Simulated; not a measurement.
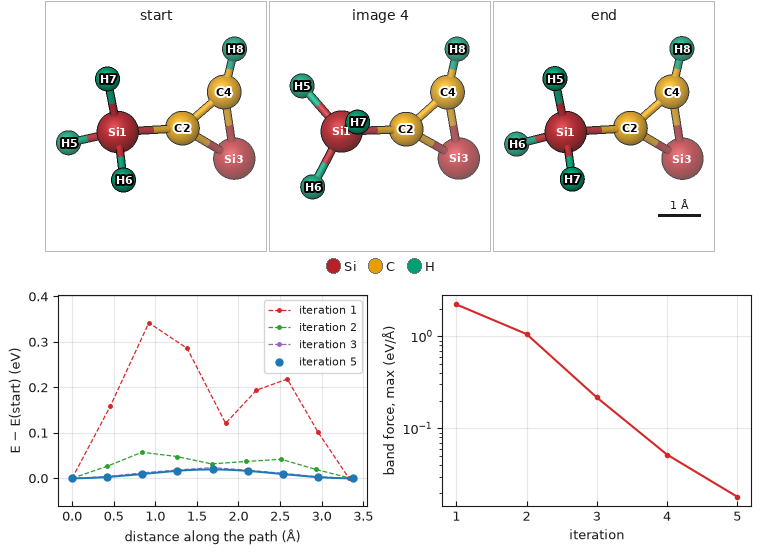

NEB run on C$_{2}$H$_{4}$Si$_{2}$. Images are numbered from 0 (start) to 8 (end). The plot follows the band through its iterations. The picture is a ball-and-stick view, seen at a tilt.

Computed with RKS revPBE/cc-pVDZ. Set-up: 7 movable images; climbing image; force threshold 0.05 eV/Å; iteration limit 60; starting path through a guess of the saddle point.

> Judge this run.

The run is converged, with reservations. The band converged in 5 iterations. The largest component of the band force went from 2.2 to 0.018 eV/Å. The climbing image converged on the top of the path. Its vibrational analysis gives one imaginary mode (70i cm⁻¹), as a transition state must have. So low a barrier is close to what the force threshold can resolve. The first iteration put the highest image at 0.342 eV. The two ends have the same energy, and the highest point, image 4, lies 0.019 eV above the start.

Wall time of the runs: revPBE/cc-pVDZ vibrational analysis, 73 s; revPBE/cc-pVDZ path search (8 atoms), 1.8 min. They ran on one thread of Arm Neoverse V1. The times give a sense of scale, and aren't a controlled comparison. The hosts were shared, so the times are rough. The program was a development build.
